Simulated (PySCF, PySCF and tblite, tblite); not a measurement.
# C4H7N: a path driven as rotation about a bond, and NMR exchange

Aim: the barrier and rate of rotation about a bond in C4H7N (`[H]/N=C/C(=C)C`), and what it does to NMR lines.

Programs: PySCF 2.14.0 with density-fitted response routines of our own, and tblite 0.8.0. All values are computed, except where a source is named. Atoms count from 0 throughout.

### Step 1. The starting structure

12 atoms, charge 0, multiplicity 1; geometry from: force field or distance geometry start.

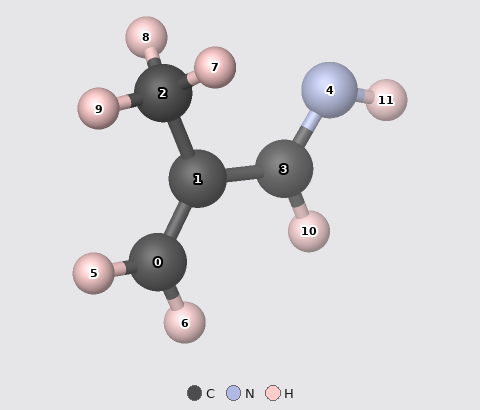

The starting geometry (carbon dark grey, nitrogen light blue, hydrogen pink), atoms numbered.

### Step 2. GFN2-xTB relaxation, start minimum

What the job is given:

```
{"job": {"xc": "GFN2-xTB", "basis": "xTB", "kind": "relax"}, "charge": 0, "multiplicity": 1}
C     -0.843100     0.733400    -1.226100
C     -0.248800     0.090700    -0.232100
C     -0.866800    -1.011500     0.579900
C      1.143800     0.486200     0.106400
N      1.828700    -0.075400     1.065200
H     -1.874000     0.487400    -1.516000
H     -0.365000     1.530500    -1.791100
H     -0.296400    -1.931000     0.484600
H     -0.918000    -0.736900     1.636700
H     -1.902700    -1.215800     0.247000
H      1.588000     1.287000    -0.489900
H      2.755600     0.354800     1.109400
```

The run is started by

```bash
$ OMP_NUM_THREADS=1 python ens_run.py task.json out
```

The driver reads the study from task.json and runs its stages one after another.

The log of the run:

```text
step      E/eV     max force
  0    -407.75514    2.681
  1    -407.80802    2.323
  2    -407.85051    0.372
  3    -407.85893    0.316
  4    -407.87414    0.388
  5    -407.87881    0.258
  6    -407.88527    0.193
  7    -407.88771    0.111
  8    -407.88884    0.099
  9    -407.88971    0.078
 10    -407.89044    0.086
 11    -407.89126    0.101
 12    -407.89226    0.103
 13    -407.89353    0.113
 14    -407.89491    0.116
 15    -407.89603    0.093
 16    -407.89675    0.095
 17    -407.89725    0.073
 18    -407.89767    0.068
 19    -407.89800    0.057
 20    -407.89818    0.035
 21    -407.89827    0.024
 22    -407.89831    0.014
 23    -407.89833    0.010
 24    -407.89834    0.007
 25    -407.89834    0.004
 26    -407.89834    0.004
 27    -407.89834    0.003
```

The energy fell by 0.143 eV, and the atoms moved 0.07 Å (root mean square).

### Step 3. Relaxed scan, rotation

What the job is given:

```
{"job": {"xc": "GFN2-xTB", "basis": "xTB", "coordinate": [["t", [0, 1, 3, 4], 0.25], ["t", [0, 1, 3, 10], 0.25], ["t", [2, 1, 3, 4], 0.25], ["t", [2, 1, 3, 10], 0.25]], "kind": "drive"}, "charge": 0, "multiplicity": 1}
C     -0.868671     0.730410    -1.230746
C     -0.230055     0.109467    -0.240578
C     -0.839439    -0.985839     0.572844
C      1.138386     0.490387     0.099006
N      1.752797    -0.089072     1.034793
H     -1.877656     0.472712    -1.504703
H     -0.405498     1.518148    -1.802016
H     -0.232256    -1.884244     0.486388
H     -0.841486    -0.701146     1.622703
H     -1.854609    -1.197656     0.249069
H      1.558699     1.298619    -0.517817
H      2.700986     0.237529     1.205030
```

The log of the run:

```text
point  coordinate     E/eV
  0    104.700     -407.88352
  1    119.500     -407.84327
  2    134.500     -407.78863
  3    149.500     -407.73418
  4    164.700     -407.69259
  5    180.000     -407.68128
  6    195.200     -407.69648
  7    210.300     -407.73169
  8    225.300     -407.77441
  9    240.200     -407.81095
 10    255.100     -407.83301
 11    269.900     -407.84009
```

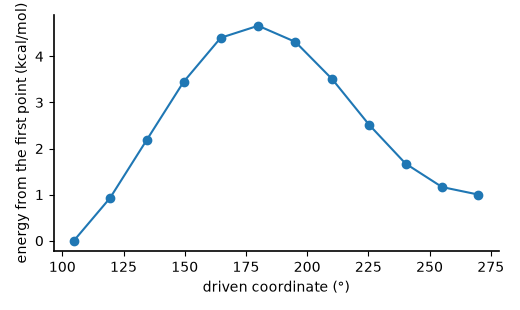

Energy along the scan.

### Step 4. Nudged elastic band, leg 1

Changed since step 3:

```diff
@@ -1,2 +1,2 @@
-{"job": {"xc": "GFN2-xTB", "basis": "xTB", "coordinate": [["t", [0, 1, 3, 4], 0.25], ["t", [0, 1, 3, 10], 0.25], ["t", [2, 1, 3, 4], 0.25], ["t", [2, 1, 3, 10], 0.25]], "kind": "drive"}, "charge": 0, "multiplicity": 1}
+{"job": {"xc": "GFN2-xTB", "basis": "xTB", "kind": "neb"}, "charge": 0, "multiplicity": 1}
 C     -0.868671     0.730410    -1.230746
```

The log of the run:

```text
image   E - E0 / eV
  0       0.0000
  1       0.0605
  2       0.1714
  3       0.2165
  4       0.1629
  5       0.0857
  6       0.0579
```

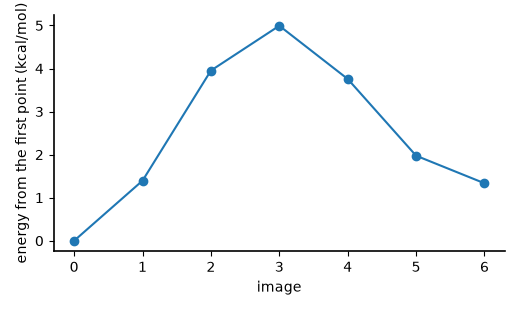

Energy along the band.

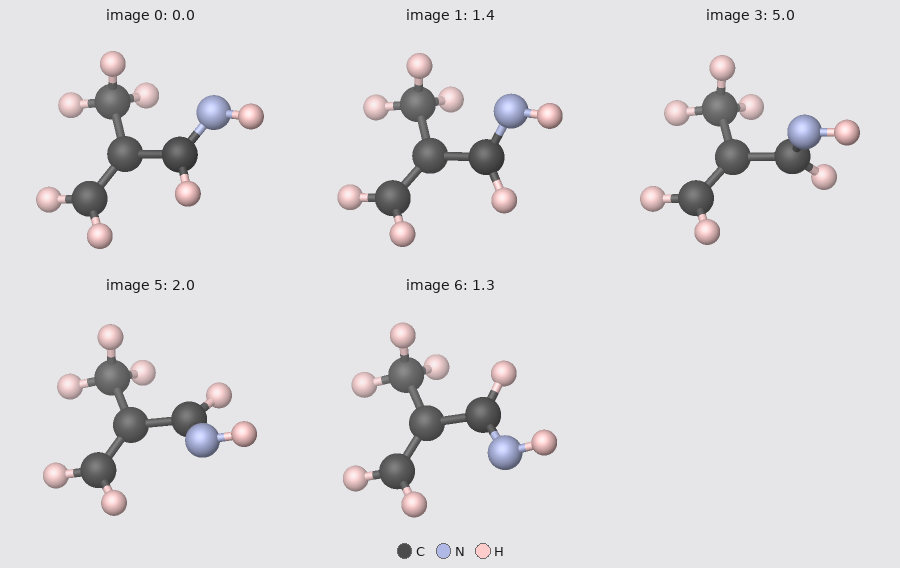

Images along the band, with energies in kcal/mol.

### Step 5. Saddle search, leg 1

What the job is given:

```
{"job": {"xc": "GFN2-xTB", "basis": "xTB", "kind": "saddle"}, "charge": 0, "multiplicity": 1}
C     -0.696781     0.536477    -1.370991
C     -0.236450     0.089967    -0.214571
C     -0.980164    -0.853324     0.681702
C      1.068723     0.520289     0.333559
N      2.125028    -0.090431     0.052329
H     -1.656914     0.232005    -1.753207
H     -0.121472     1.204835    -1.987431
H     -0.418609    -1.782371     0.771091
H     -1.086975    -0.429647     1.680270
H     -1.967519    -1.068561     0.283303
H      1.001757     1.380492     1.022709
H      2.969377     0.260271     0.501236
```

The log of the run:

```text
step      E/eV     max force
  0    -407.68180   0.0619
  1    -407.68177   0.0962
  2    -407.68203   0.0377
  3    -407.68202   0.0071
  4    -407.68202   0.0037
lowest wavenumbers (cm-1): -118.3 147.4 260.3 273.8 383.2 568.6
```

Point group C1; 1 imaginary mode, 118i cm⁻¹, carried by N4, H10, C3, C2. Steps downhill from it reached both ends.

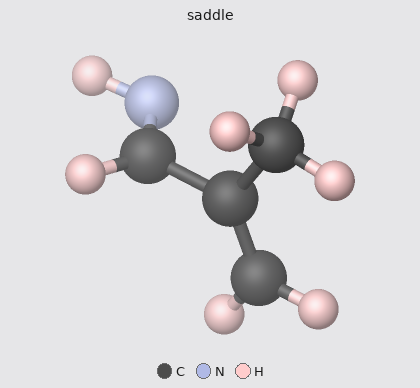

The saddle point.

### Step 6. Shieldings, start: BP86/pcSseg-1

What the job is given:

```
{"job": {"kind": "nmr", "xc": "BP86", "basis": "pcSseg-1", "pop": false}, "charge": 0, "multiplicity": 1}
C     -0.868671     0.730410    -1.230746
C     -0.230055     0.109467    -0.240578
C     -0.839439    -0.985839     0.572844
C      1.138386     0.490387     0.099006
N      1.752797    -0.089072     1.034793
H     -1.877656     0.472712    -1.504703
H     -0.405498     1.518148    -1.802016
H     -0.232256    -1.884244     0.486388
H     -0.841486    -0.701146     1.622703
H     -1.854609    -1.197656     0.249069
H      1.558699     1.298619    -0.517817
H      2.700986     0.237529     1.205030
```

The log of the run:

```text
coarse grid: 9752 points
cycle   1  E = -211.2125206287  dE =  4.278e-01  |g| = 5.510e-01  |ddm| = 3.172e+00
cycle   2  E = -211.0754251080  dE =  1.371e-01  |g| = 9.309e-01  |ddm| = 1.803e+00
cycle   3  E = -211.2711321174  dE = -1.957e-01  |g| = 2.821e-01  |ddm| = 1.305e+00
cycle   4  E = -211.2912903475  dE = -2.016e-02  |g| = 4.310e-02  |ddm| = 2.800e-01
cycle   5  E = -211.2916155811  dE = -3.252e-04  |g| = 2.711e-02  |ddm| = 7.184e-02
cycle   6  E = -211.2918078519  dE = -1.923e-04  |g| = 8.197e-03  |ddm| = 2.958e-02
cycle   7  E = -211.2918233092  dE = -1.546e-05  |g| = 2.527e-03  |ddm| = 8.959e-03
cycle   8  E = -211.2918250055  dE = -1.696e-06  |g| = 2.601e-04  |ddm| = 2.284e-03
final grid: 93432 points
cycle   9  E = -211.3303796759  dE = -3.611e-05  |g| = 6.139e-03  |ddm| = 3.819e-02
cycle  10  E = -211.3303614201  dE =  1.826e-05  |g| = 1.085e-02  |ddm| = 1.477e-02
cycle  11  E = -211.3303860806  dE = -2.466e-05  |g| = 3.117e-03  |ddm| = 1.139e-02
cycle  12  E = -211.3303885161  dE = -2.436e-06  |g| = 3.418e-04  |ddm| = 3.022e-03
cycle  13  E = -211.3303885267  dE = -1.067e-08  |g| = 2.913e-04  |ddm| = 5.577e-04
cycle  14  E = -211.3303885501  dE = -2.337e-08  |g| = 4.907e-05  |ddm| = 2.851e-04
cycle  15  E = -211.3303885506  dE = -5.500e-10  |g| = 1.350e-05  |ddm| = 5.439e-05
converged SCF energy = -211.3303885506

GIAO shielding tensors (ppm)
atom      isotropic    diamagn.    paramagn.     s11        s22        s33       span
  0 C       51.635     253.169    -201.534    -51.115     59.971    146.049    197.164
  1 C       26.031     260.862    -234.831    -83.139     12.201    149.032    232.171
  2 C      161.166     246.603     -85.437    151.765    155.040    176.693     24.928
  3 C       10.340     249.709    -239.369    -84.275      9.723    105.573    189.848
  4 N      -95.754     320.374    -416.129   -454.327    -60.947    228.011    682.337
  5 H       25.634      31.011      -5.377     22.485     25.198     29.218      6.733
  6 H       26.118      31.497      -5.379     23.014     25.897     29.444      6.430
  7 H       29.434      29.540      -0.106     25.641     27.776     34.884      9.244
  8 H       29.429      29.547      -0.118     25.629     27.781     34.876      9.248
  9 H       30.099      30.168      -0.069     26.536     29.477     34.284      7.749
 10 H       23.068      31.233      -8.165     21.476     22.465     25.263      3.787
 11 H       20.343      29.384      -9.041     11.040     24.887     25.101     14.061
```

Run time: 7.8 s. Hardware: 1 thread of AMD EPYC 9R45, shared host; peak memory 0.53 GiB.

In short: HOMO -6.05 eV, LUMO -2.16 eV; dipole 1.40 D.

(Part 1 of 2 ends here.)
